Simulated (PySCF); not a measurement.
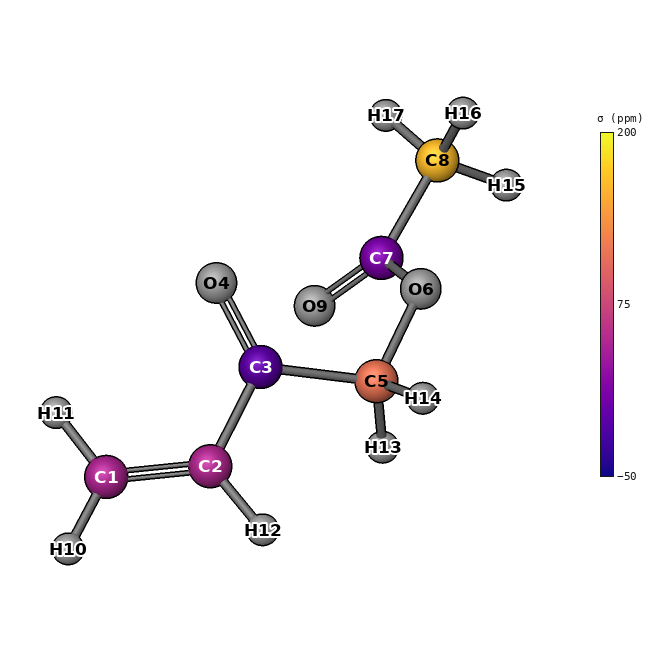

Atoms are coloured by their isotropic NMR shieldings (C only, the others grey). Geometry: an image of a reaction path computed with GFN2-xTB, not a minimum. Level of theory: GIAO PBE0/pcSseg-1 NMR shielding, non-relativistic, gas phase (PySCF 2.14.0).

Give the isotropic NMR shieldings of the C atoms atom by atom.

| atom | σ (ppm) |
| --- | --- |
| C1 | 47.9 |
| C2 | 50.0 |
| C3 | −9.0 |
| C5 | 113.2 |
| C7 | 11.2 |
| C8 | 164.2 |

The PBE0/pcSseg-1 NMR shielding run behind this (17 atoms in its input) took 41 s (wall time) on one thread of Arm Neoverse N1, with a peak memory of 0.84 GiB. The host was shared with other jobs.
